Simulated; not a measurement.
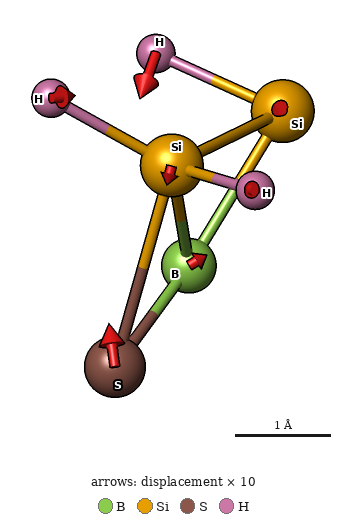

This is a relaxation of BSi2H3S. The starting structure is drawn; red arrows show the displacements, 10 times their true length. The two geometries are superimposed by the best rigid fit.

A ball-and-stick model, seen from a free direction.

All numbers below come from RKS PBE0-D4/def2-TZVP. (force threshold 0.005 eV/Å; at most 200 steps)

### Describe the change and its energy.

The energy falls by 0.70 kcal/mol in 10 accepted moves (11 points after the start). The largest force component goes from 0.83 to 0.0034 eV/Å. The line search rejected the trial step at point 9 of the run, counted from 0. The atom that moves furthest after the best rigid fit is an H atom (0.060 Å). By element the largest moves are H 0.060 Å, S 0.048 Å, B 0.023 Å, Si 0.022 Å. Near-neighbour distances that change, for instance: S–Si 2.307 → 2.247 Å, B–Si 1.928 → 1.907 Å, H–Si 1.499 → 1.479 Å, H–Si 1.544 → 1.527 Å.

Timing: the PBE0-D4/def2-TZVP run behind this (7 atoms in its input) needed 38 s on 2 threads of AMD EPYC 7B13. Launch command: `dft run in.yaml --threads 2 --pin off --events-out ev --progress --plain --max-ram 4352MiB`. The host was shared with other jobs. The program was a development build.
